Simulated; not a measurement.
CmSi: geometry relaxation (part 1 of 2)

System: CmSi (Pnma, 8 atoms in the cell).
Method: DFT PBE, scalar-relativistic, plane waves, PAW, spin-polarised.

It belongs to a series of runs on one base structure; here: volume × 1.040. Figures and captions count atoms from 1; the log counts them from 0 in places.

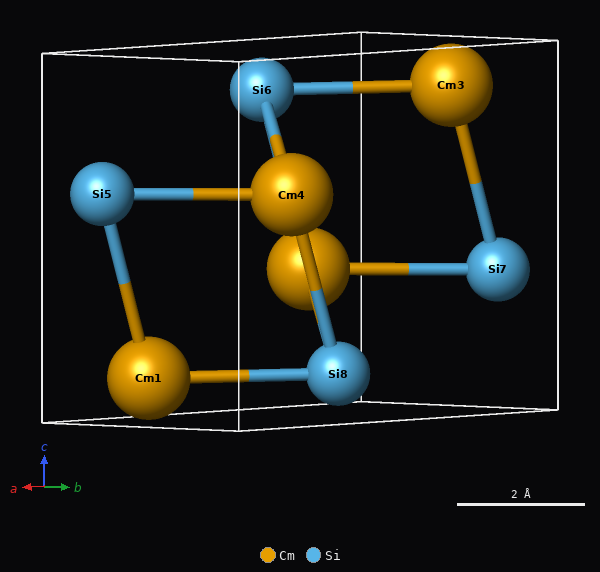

**Figure 1.** The input geometry (ball-and-stick view of the cell of the calculation, seen at an oblique angle; atoms are numbered from 1 in the order of the input). An atom can appear more than once, as a periodic image. Near neighbours in the periodic cell (some may lie outside the picture): Cm has 7 Si at 3.05 to 3.21 Å; Si has 7 Cm at 3.05 to 3.21 Å and 2 Si at 2.52 Å.

## Input
```yaml
crystal:
  lattice:
    - [8.1334075473, 0.0, 0.0]
    - [0.0, 3.976022466, 0.0]
    - [0.0, 0.0, 5.8570588087]
  atoms:
    - { symbol: Cm, position: [0.8197096808, 0.25, 0.1162657378], spin: 7.5 }
    - { symbol: Cm, position: [0.3197096808, 0.25, 0.3837342622], spin: 7.5 }
    - { symbol: Cm, position: [0.1802903192, 0.75, 0.8837342622], spin: 7.5 }
    - { symbol: Cm, position: [0.6802903192, 0.75, 0.6162657378], spin: 7.5 }
    - { symbol: Si, position: [-0.0346211573, 0.25, 0.6232744653] }
    - { symbol: Si, position: [0.4653788427, 0.25, 0.8767255347] }
    - { symbol: Si, position: [1.0346211573, 0.75, 0.3767255347] }
    - { symbol: Si, position: [0.5346211573, 0.75, 0.1232744653] }
basis:
  ecutwfc: 420
  ecutrho_ratio: 4
kpoints:
  mp_grid: { grid: [4, 8, 6] }
hamiltonian:
  xc: pbe
scf:
  occupations: { method: gaussian, width: 0.05 }
output:
  forces: true
  stress: true
  eigenvalues: true
  populations: true
  write_density: true
  write_potential: true
  elf: true
  volumetric_format: npy
magnetization:
  spin_polarized: true
relax:
  f_tol: 0.01
  max_steps: 40
  cell: { stress_tol: 0.1, fix: [volume] }
```

Command:
```bash
dft run input.yaml --threads 4 --pin off --max-ram 8192MiB --backend cpu --events-out ev --progress --plain --runs-dir out
```

## Log
```
Cm: projections on atomic orbitals take those of the free atom [Xe 4f14 5d10] 5f7 6s2 6p6 6d1 7s2, of charge +0.00 (hamiltonian.pseudopotentials.projection_atoms); the dataset's partial waves leave at most 1.5e-4 of an orbital's norm unspanned inside its sphere
Engine: dft, aarch64-unknown-linux-gnu
Pseudopotentials: kind: paw
Pseudopotential: Cm, paw, valence charge 18, recommended cutoff 420 eV (normal), Cm.paw
Pseudopotential: Si, paw, valence charge 4, recommended cutoff 420 eV (normal), Si.paw
Functional definition: PBE
  parameter kappa = 0.804
  parameter beta = 0.06672455060314922
  exchange = pbe_x(kappa = kappa, mu = beta*pi^2/3)
  correlation = pbe_c(beta = beta)
Crystal: 8 atoms, lattice volume = 189.409 Å³
Basis set: ecut = 420 eV, 3685 PW (Γ), exchange–correlation on 120×54×80 points (8 copies of the dense FFT grid, shifted against one another)
Bands: 71, of which v1, the nominal top of the filled ones, is band 44 counted from 1 (43 counted from 0)
Symmetry: 8 space group operations
Space group: Pnma (ITA 62), of the structure as read, at distance tolerance 5.7e-5 Å
Magnetic group: BNS 62.441 (UNI 539), of the structure as read, at distance tolerance 5.7e-5 Å
k-points: 60 of 192
Non-local potential: Cm, projectors of the file, l = 0: 3, l = 1: 2, l = 2: 2, l = 3: 3
Non-local potential: Si, projectors of the file, l = 0: 2, l = 1: 2, l = 2: 2
PAW form: soft (Blöchl's): semilocal exchange-correlation on the pseudo side does not see the compensation charge
PAW one-centre angular grid: Cm, 590 points (default); XC on 64 Gauss nodes
PAW one-centre angular grid: Si, 110 points (default); XC on 64 Gauss nodes
Initial density: superposition of atomic densities (chi_scale 0.1, normalization cell)
Starting moments: Σ|m| = 30 μB on 4 of 8 sites
Initial wavefunctions: pseudopotential atomic-orbital guess
Functional: x = pbe(κ = 0.804, μ = 0.2195149727645171), c = pbe(β = 0.06672455060314922)
SCF iter   1: F=—  HF=-67326.081078 eV  |F-HF|=—  |Δ(HF+E_count)|=         —  Δρ=1.57e-2 (↑1.57e-2 ↓1.52e-2)  dr2=3.31e0  dr2_m=4.87e-2  M=28.989 μB ∫|m|=29.237 μB  β_m=0.30  ethr=3.10e-3  ⟨swp⟩=5.9  Hψ=34688  notcnv=0  defer=34
Mixer restart at iter 1: flushing history
preconditioner: auto → Kerker (q_TF=auto, 2.401 Å⁻¹)  [metal: Δε(μ)=0.004 eV  Ē_g=10.264 eV  σ=0.050 eV  W_gap=0.04  n_scr=44 (ndim 8)  ℏωp=24.1 eV  f_vac=0.000  D(μ)=7.96/eV (n_scr^D=64)]
spin=Collinear: Kerker preconditioning applied to the charge; magnetization (m = ρ↑ − ρ↓) channel mixes plain (no charge-response kernel on spin).
SCF iter   2: F=—  HF=-67325.815147 eV  |F-HF|=—  |Δ(HF+E_count)|=   2.66e-1  Δρ=1.19e-2 (↑1.08e-2 ↓1.19e-2)  dr2=1.85e0  dr2_m=2.54e-2  M=29.061 μB ∫|m|=29.341 μB  β_m=0.65  ethr=3.10e-3  ⟨swp⟩=1.6  Hψ=11690  notcnv=0  defer=342
SCF iter   3: F=—  HF=-67325.441413 eV  |F-HF|=—  |Δ(HF+E_count)|=   3.74e-1  Δρ=2.37e-3 (↑1.98e-3 ↓2.37e-3)  dr2=4.78e-2  dr2_m=9.52e-4  M=29.222 μB ∫|m|=29.603 μB  β_m=0.66  ethr=2.10e-3  ⟨swp⟩=2.4  Hψ=13840  notcnv=0  defer=960
SCF iter   4: F=—  HF=-67325.440441 eV  |F-HF|=—  |Δ(HF+E_count)|=   9.72e-4  Δρ=1.35e-3 (↑1.10e-3 ↓1.35e-3)  dr2=8.39e-3  dr2_m=2.85e-4  M=29.264 μB ∫|m|=29.667 μB  β_m=0.83  ethr=5.43e-5  ⟨swp⟩=2.0  Hψ=16741  notcnv=0  defer=969
SCF iter   5: F=—  HF=-67325.456111 eV  |F-HF|=—  |Δ(HF+E_count)|=   1.57e-2  Δρ=8.39e-4 (↑2.33e-4 ↓8.39e-4)  dr2=1.81e-3  dr2_m=3.78e-4  M=29.271 μB ∫|m|=29.676 μB  β_m=0.92  ethr=9.54e-6  ⟨swp⟩=2.5  Hψ=15232  notcnv=0  defer=969
SCF iter   6: F=—  HF=-67325.457961 eV  |F-HF|=—  |Δ(HF+E_count)|=   1.85e-3  Δρ=3.01e-4 (↑3.01e-4 ↓1.47e-4)  dr2=2.54e-4  dr2_m=4.44e-5  M=29.281 μB ∫|m|=29.686 μB  β_m=0.96  ethr=2.06e-6  ⟨swp⟩=2.0  Hψ=13823  notcnv=0  defer=969
SCF iter   7: F=—  HF=-67325.457988 eV  |F-HF|=—  |Δ(HF+E_count)|=   2.75e-5  Δρ=6.46e-5 (↑4.69e-5 ↓6.46e-5)  dr2=2.44e-5  dr2_m=2.66e-6  M=29.293 μB ∫|m|=29.700 μB  β_m=0.98  ethr=2.89e-7  ⟨swp⟩=2.2  Hψ=12508  notcnv=0  defer=969
SCF iter   8: F=—  HF=-67325.458013 eV  |F-HF|=—  |Δ(HF+E_count)|=   2.42e-5  Δρ=2.31e-5 (↑1.55e-5 ↓2.31e-5)  dr2=1.84e-6  dr2_m=4.45e-7  M=29.302 μB ∫|m|=29.709 μB  β_m=0.99  ethr=2.77e-8  ⟨swp⟩=2.0  Hψ=13369  notcnv=0  defer=969
SCF iter   9: F=—  HF=-67325.458017 eV  |F-HF|=—  |Δ(HF+E_count)|=   4.30e-6  Δρ=6.56e-6 (↑4.29e-6 ↓6.56e-6)  dr2=1.61e-7  dr2_m=2.65e-8  M=29.307 μB ∫|m|=29.714 μB  β_m=0.99  ethr=2.10e-9  ⟨swp⟩=2.0  Hψ=13377  notcnv=0  defer=969
SCF iter  10: F=—  HF=-67325.458017 eV  |F-HF|=—  |Δ(HF+E_count)|=   3.42e-7  Δρ=1.51e-6 (↑1.51e-6 ↓1.37e-6)  dr2=9.83e-9  dr2_m=1.58e-9  M=29.308 μB ∫|m|=29.715 μB  β_m=1.00  ethr=1.82e-10  ⟨swp⟩=2.0  Hψ=13390  notcnv=0  defer=969
SCF iter  11: F=-67325.458017 eV  HF=-67325.458017 eV  |F-HF|=1.59e-9  |Δ(HF+E_count)|=   1.03e-8  Δρ=6.40e-7 (↑4.87e-7 ↓6.40e-7)  dr2=2.60e-9  dr2_m=7.49e-11  M=29.308 μB ∫|m|=29.715 μB  ethr=1.12e-11  ⟨swp⟩=11.7  Hψ=51448  notcnv=0
SCF 1 converged in 11 iterations: F = -67325.458017 eV  dr2 = 2.60e-9
  greatest PAW one-centre occupation: 0.994 electrons in one spin orbital (limit 2), on the Cm atom at site 2 (counted from 0), in its partial waves of l = 0
relax step   1: F+E_penalty+E_count = -67325.45801738 eV  Δ(F+E_penalty+E_count) = +0.000e0 eV  max|allowed force component| = 2.372e-2 eV/Å  Δτ_max = 0.0000 Å  P = -3.698 GPa  Ω = 189.409 Å³  fix = [volume]  reactions: volume -3.698 GPa  (11 SCF iters, dr2 threshold 1.00e-7 eV, accepted)
Initial density: handed on by an earlier stage of this run
Starting moments: Σ|m| = 30 μB on 4 of 8 sites; this step starts from the density that it was given
Initial wavefunctions: those handed on with the density
iter 1 solved again at ethr=7.35e-7 eV; its pass at ethr=3.10e-3 eV (dr2=6.47e-4 eV) is discarded
SCF iter   1: F=—  HF=-67325.450533 eV  |F-HF|=—  |Δ(HF+E_count)|=         —  Δρ=2.72e-3 (↑2.45e-3 ↓2.72e-3)  dr2=6.63e-4  dr2_m=1.15e-2  M=29.328 μB ∫|m|=29.731 μB  β_m=0.65  ethr=7.35e-7  ⟨swp⟩=2.5  Hψ=32730  notcnv=0  defer=1
preconditioner: auto → Kerker (q_TF=auto, 2.401 Å⁻¹)  [metal: Δε(μ)=0.003 eV  Ē_g=10.358 eV  σ=0.050 eV  W_gap=0.03  n_scr=44 (ndim 8)  ℏωp=24.1 eV  f_vac=0.000  D(μ)=7.32/eV (n_scr^D=56)]
spin=Collinear: Kerker preconditioning applied to the charge; magnetization (m = ρ↑ − ρ↓) channel mixes plain (no charge-response kernel on spin).
SCF iter   2: F=—  HF=-67325.457071 eV  |F-HF|=—  |Δ(HF+E_count)|=   6.54e-3  Δρ=1.09e-3 (↑1.00e-3 ↓1.09e-3)  dr2=1.91e-4  dr2_m=1.89e-3  M=29.333 μB ∫|m|=29.736 μB  β_m=0.65  ethr=7.35e-7  ⟨swp⟩=2.0  Hψ=13808  notcnv=0
SCF iter   3: F=—  HF=-67325.458268 eV  |F-HF|=—  |Δ(HF+E_count)|=   1.20e-3  Δρ=4.06e-5 (↑3.26e-5 ↓4.06e-5)  dr2=1.53e-5  dr2_m=1.00e-6  M=29.339 μB ∫|m|=29.743 μB  β_m=0.82  ethr=2.17e-7  ⟨swp⟩=2.0  Hψ=13819  notcnv=0
SCF iter   4: F=—  HF=-67325.458269 eV  |F-HF|=—  |Δ(HF+E_count)|=   1.02e-6  Δρ=1.55e-5 (↑1.31e-5 ↓1.55e-5)  dr2=2.18e-6  dr2_m=1.40e-7  M=29.342 μB ∫|m|=29.746 μB  β_m=0.91  ethr=1.74e-8  ⟨swp⟩=2.5  Hψ=12854  notcnv=0
SCF iter   5: F=—  HF=-67325.458270 eV  |F-HF|=—  |Δ(HF+E_count)|=   6.63e-7  Δρ=1.05e-5 (↑1.05e-5 ↓8.00e-6)  dr2=5.73e-7  dr2_m=7.45e-8  M=29.343 μB ∫|m|=29.747 μB  β_m=0.88  ethr=2.48e-9  ⟨swp⟩=2.5  Hψ=13549  notcnv=0
SCF iter   6: F=—  HF=-67325.458270 eV  |F-HF|=—  |Δ(HF+E_count)|=   1.62e-7  Δρ=3.22e-6 (↑1.99e-6 ↓3.22e-6)  dr2=6.11e-8  dr2_m=5.29e-9  M=29.344 μB ∫|m|=29.748 μB  β_m=0.94  ethr=6.51e-10  ⟨swp⟩=2.0  Hψ=12624  notcnv=0
SCF iter   7: F=-67325.458270 eV  HF=-67325.458270 eV  |F-HF|=4.21e-9  |Δ(HF+E_count)|=   6.33e-8  Δρ=1.95e-6 (↑1.18e-6 ↓1.95e-6)  dr2=1.48e-8  dr2_m=1.19e-9  M=29.345 μB ∫|m|=29.749 μB  ethr=4.00e-11  ⟨swp⟩=5.9  Hψ=44614  notcnv=0
SCF 2 converged in 7 iterations: F = -67325.458270 eV  dr2 = 1.48e-8
  greatest PAW one-centre occupation: 0.994 electrons in one spin orbital (limit 2), on the Cm atom at site 3 (counted from 0), in its partial waves of l = 0
relax step   2: F+E_penalty+E_count = -67325.45827007 eV  Δ(F+E_penalty+E_count) = -2.527e-4 eV  max|allowed force component| = 1.036e-2 eV/Å  Δτ_max = 0.0084 Å  P = -3.662 GPa  Ω = 189.409 Å³  energy of the carried Pulay correction = +9.126e-17 eV  fix = [volume]  reactions: volume -3.662 GPa  (7 SCF iters, dr2 threshold 3.52e-8 eV, accepted)
iter 1 solved again at ethr=2.64e-8 eV; its pass at ethr=3.10e-3 eV (dr2=2.33e-5 eV) is discarded
SCF iter   1: F=—  HF=-67325.457359 eV  |F-HF|=—  |Δ(HF+E_count)|=         —  Δρ=9.92e-4 (↑8.93e-4 ↓9.92e-4)  dr2=2.47e-5  dr2_m=1.54e-3  M=29.346 μB ∫|m|=29.750 μB  β_m=0.65  ethr=2.64e-8  ⟨swp⟩=3.0  Hψ=35835  notcnv=0
preconditioner: auto → Kerker (q_TF=auto, 2.401 Å⁻¹)  [metal: Δε(μ)=0.005 eV  Ē_g=10.361 eV  σ=0.050 eV  W_gap=0.06  n_scr=44 (ndim 8)  ℏωp=24.1 eV  f_vac=0.000  D(μ)=7.43/eV (n_scr^D=60)]
spin=Collinear: Kerker preconditioning applied to the charge; magnetization (m = ρ↑ − ρ↓) channel mixes plain (no charge-response kernel on spin).
SCF iter   2: F=—  HF=-67325.458240 eV  |F-HF|=—  |Δ(HF+E_count)|=   8.81e-4  Δρ=3.97e-4 (↑3.67e-4 ↓3.97e-4)  dr2=5.93e-6  dr2_m=2.52e-4  M=29.346 μB ∫|m|=29.750 μB  β_m=0.65  ethr=2.64e-8  ⟨swp⟩=2.0  Hψ=13824  notcnv=0
SCF iter   3: F=—  HF=-67325.458403 eV  |F-HF|=—  |Δ(HF+E_count)|=   1.63e-4  Δρ=1.11e-5 (↑1.11e-5 ↓9.78e-6)  dr2=6.30e-7  dr2_m=6.13e-8  M=29.346 μB ∫|m|=29.751 μB  β_m=0.79  ethr=6.74e-9  ⟨swp⟩=2.0  Hψ=13839  notcnv=0
SCF iter   4: F=—  HF=-67325.458403 eV  |F-HF|=—  |Δ(HF+E_count)|=   7.05e-8  Δρ=7.54e-6 (↑7.54e-6 ↓2.79e-6)  dr2=1.54e-7  dr2_m=1.92e-8  M=29.346 μB ∫|m|=29.751 μB  β_m=0.70  ethr=7.16e-10  ⟨swp⟩=2.0  Hψ=13822  notcnv=0
SCF iter   5: F=—  HF=-67325.458403 eV  |F-HF|=—  |Δ(HF+E_count)|=   4.75e-8  Δρ=1.71e-6 (↑1.62e-6 ↓1.71e-6)  dr2=1.70e-8  dr2_m=1.90e-9  M=29.346 μB ∫|m|=29.751 μB  β_m=0.76  ethr=1.75e-10  ⟨swp⟩=2.0  Hψ=13337  notcnv=0
SCF iter   6: F=—  HF=-67325.458403 eV  |F-HF|=—  |Δ(HF+E_count)|=   1.45e-8  Δρ=1.16e-6 (↑7.11e-7 ↓1.16e-6)  dr2=5.90e-9  dr2_m=6.07e-10  M=29.347 μB ∫|m|=29.751 μB  β_m=0.88  ethr=1.93e-11  ⟨swp⟩=2.7  Hψ=13289  notcnv=0
SCF iter   7: F=-67325.458403 eV  HF=-67325.458403 eV  |F-HF|=1.75e-9  |Δ(HF+E_count)|=   7.58e-9  Δρ=8.48e-7 (↑1.34e-7 ↓8.48e-7)  dr2=2.25e-9  dr2_m=2.67e-10  M=29.347 μB ∫|m|=29.751 μB  ethr=6.71e-12  ⟨swp⟩=5.5  Hψ=40613  notcnv=0
SCF 3 converged in 7 iterations: F = -67325.458403 eV  dr2 = 2.25e-9
relax step   3: F+E_penalty+E_count = -67325.45840316 eV  Δ(F+E_penalty+E_count) = -1.331e-4 eV  max|allowed force component| = 1.758e-3 eV/Å  Δτ_max = 0.0031 Å  P = -3.666 GPa  Ω = 189.409 Å³  energy of the carried Pulay correction = +1.825e-16 eV  fix = [volume]  reactions: volume -3.666 GPa  (7 SCF iters, dr2 threshold 6.70e-9 eV, accepted)
Initial wavefunctions: pseudopotential atomic-orbital guess (no wavefunctions were taken with the density)
iter 1 solved again at ethr=1.59e-7 eV; its pass at ethr=3.10e-3 eV (dr2=1.40e-4 eV) is discarded
SCF iter   1: F=—  HF=-67325.458406 eV  |F-HF|=—  |Δ(HF+E_count)|=         —  Δρ=8.88e-7 (↑5.18e-7 ↓8.88e-7)  dr2=6.58e-10  dr2_m=4.15e-10  M=29.347 μB ∫|m|=29.751 μB  β_m=0.65  ethr=1.59e-7  ⟨swp⟩=3.0  Hψ=57376  notcnv=0
eigensolver tolerance schedule: the retry pair's looser diagonalisation over-reported the residual by 212318.44 of it (diagonalisation noise at an unbounded share of the residual, at the tolerance the schedule requests for it); recorded, not acted on — ethr = c·dr2/N_el stays at c = 1.0e-1
spin=Collinear: Kerker preconditioning applied to the charge; magnetization (m = ρ↑ − ρ↓) channel mixes plain (no charge-response kernel on spin).
SCF iter   2: F=—  HF=-67325.458406 eV  |F-HF|=—  |Δ(HF+E_count)|=   2.94e-7  Δρ=4.27e-7 (↑2.47e-7 ↓4.27e-7)  dr2=4.10e-10  dr2_m=1.04e-10  M=29.347 μB ∫|m|=29.751 μB  β_m=0.54  ethr=1.00e-12  ⟨swp⟩=3.6  Hψ=18874  notcnv=0
SCF iter   3: F=—  HF=-67325.458406 eV  |F-HF|=—  |Δ(HF+E_count)|=  8.15e-10  Δρ=2.67e-7 (↑1.39e-7 ↓2.67e-7)  dr2=2.07e-10  dr2_m=3.87e-11  M=29.347 μB ∫|m|=29.751 μB  β_m=0.77  ethr=1.00e-12  ⟨swp⟩=1.0  Hψ=8520  notcnv=0
SCF iter   4: F=-67325.458406 eV  HF=-67325.458406 eV  |F-HF|=1.46e-11  |Δ(HF+E_count)|=  3.35e-10  Δρ=1.03e-7 (↑1.03e-7 ↓8.73e-8)  dr2=5.54e-11  dr2_m=2.30e-12  M=29.347 μB ∫|m|=29.751 μB  ethr=1.00e-12  ⟨swp⟩=4.6  Hψ=34902  notcnv=0
SCF 4 converged in 4 iterations: F = -67325.458406 eV  dr2 = 5.54e-11
relax step   4: F+E_penalty+E_count = -67325.45840616 eV  Δ(F+E_penalty+E_count) = -3.001e-6 eV  max|allowed force component| = 1.760e-3 eV/Å  Δτ_max = 0.0000 Å  P = -3.666 GPa  Ω = 189.409 Å³  fix = [volume]  reactions: volume -3.666 GPa  stress off target by 6.03e-3 GPa on what of the cell is left free  SCF on the basis re-selected at this cell (its energy is not comparable with the rows above)  (4 SCF iters)
```

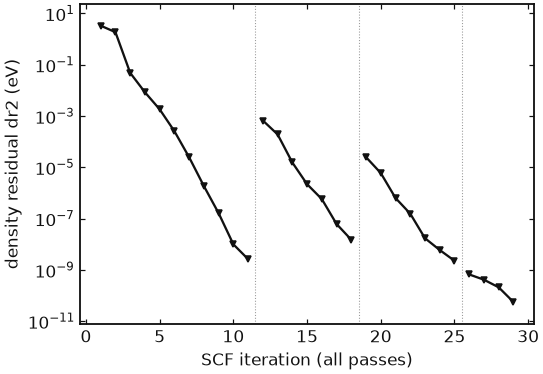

**Figure 2.** Convergence of the self-consistent field: density residual dr2 against the SCF iteration. The dotted lines part the SCF passes of the relaxation: geometry steps, rejected trials and re-solves on a re-selected basis. The passes take 11, 7, 7 and 4 iterations.

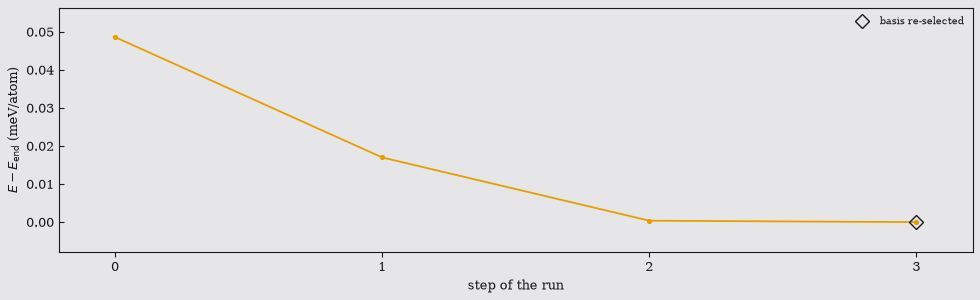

**Figure 3.** Progress of the relaxation, step by step (the first geometry is step 0 here and step 1 in the log). The largest moves relative to the cell, 0.005 Å, are those of Cm1, Cm2, Cm3 and Cm4. Largest moves by element: Cm 0.005 Å, Si 0.003 Å. Among the contacts that change: Cm1–Si5 3.121 → 3.128 Å, Cm1–Si6 3.205 → 3.200 Å. The space group stays Pnma (No. 62). Over 2 geometry steps the energy falls by next to nothing (0.0 meV per atom). Largest force component: 0.024 eV/Å at the start, 0.0018 eV/Å at the end. Pressure: −3.70 GPa at the start and −3.67 GPa at the end. A last SCF at the same geometry on a re-selected plane-wave basis shifts the energy by next to nothing (0.0 meV per atom). (Atoms are counted from 1 in the order of the input.)

```
basis re-selected at this cell: Δ(F+E_penalty+E_count) = -3.001e-6 eV, ΔP = -0.000 GPa vs the last step (what re-selecting the basis moved, of the pressure what is left beyond the Pulay correction that the steps carried, after the strain that the cell walked since its last selection, with what the two solves' SCF thresholds leave and, on support functions, any second-order correction that the steps lacked; it is no measure of the basis error at this ecutwfc). This SCF's stress stands 6.03e-3 GPa from its target on what of the cell is left free (relax.cell.stress_tol is 1.00e-1 GPa) and its largest allowed force component is 1.76e-3 eV/Å (relax.f_tol is 1.00e-2 eV/Å): within both
WARN: an SCF from antiferromagnetic starting moments (7.50, -7.50, -7.50, 7.50, 0.00, 0.00, 0.00, 0.00 Bohr magnetons, atom by atom) was not made, by what the run has read of turns of its moments that order reads lower: the deck asks for what bars it, or types moments that do (magnetization.spin_polarized, in the input reference, names some of the keys), or the run goes by scf.lower_state_search: light, the default, which as a rule tries one only behind a close that has lost an order of both signs, or on which an open d or half-filled 4f shell of a PAW file has lost a moment that was set nearer to Hund's than to what is left; or, under a Hubbard U, one that names an f shell that the input leaves bare beside given moments, or a larger moment for a shell of low spin that is given one. standard, with a start from the atoms, tries one behind each close (in a relaxation, ahead of its steps or at their end). To set out from that order, type those moments (crystal.atoms[].spin; where shells were raised to Hund's moment, beside crystal.symmetry.detect: false) under scf.lower_state_search: light. The bands of the close that named these starting moments, or of the one ahead of a search that led to it (under cold or Methfessel-Paxton smearing those of the Gaussian ahead of it) read a cost of -32.75 meV for the turn to them, carried on from a small turn
SCF converged after 4 iterations
Magnetization: 29.3466 μB (58.6733 up, 29.3267 down)
Absolute magnetization: 29.7516 μB (∫|ρ↑−ρ↓|, with the PAW one-centre terms)
Spin contamination: 0.1676 ħ² per cell (⟨S²⟩ above its minimum at these occupations)
```

Run time: the PBE fixed-volume relaxation behind this (8 atoms in its input) took 2.2 min on 4 threads of Arm Neoverse V2, with a peak memory of 1.4 GiB. The host was shared with other jobs. The program was a development build.
